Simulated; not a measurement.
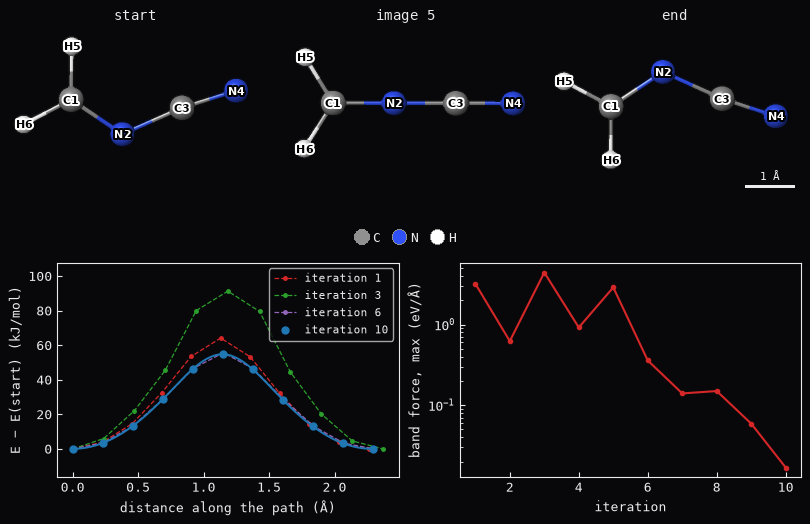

NEB run on C$_{2}$H$_{2}$N$_{2}$. Images are numbered from 0 (start) to 10 (end). The plot follows the band through its iterations. Style: ball-and-stick. Shown face on.

Computed with an electronic-structure code, RKS B3LYP/def2-SVP. Set-up: 9 movable images; climbing image; force threshold 0.03 eV/Å; iteration limit 60; starting path by image-dependent pair potential.

Did the band converge, and can the barrier be trusted?

Answer. The result is final at these settings. The band converged in 10 iterations. The largest component of the band force went from 3.2 to 0.017 eV/Å. The climbing image converged on the top of the path. Its vibrational analysis gives one imaginary mode (348i cm⁻¹), as a transition state must have. The first iteration put the highest image at 64.2 kJ/mol. The two ends have the same energy, and the highest point, image 5, lies 54.8 kJ/mol above the start.

Wall-clock times: B3LYP/def2-SVP vibrational analysis, 44 s; B3LYP/def2-SVP path search (6 atoms), 2.6 min. They ran on one thread of Intel Xeon at 2.7 GHz. The times give a sense of scale, and aren't a controlled comparison. The hosts were shared with other jobs. The program was a development build.
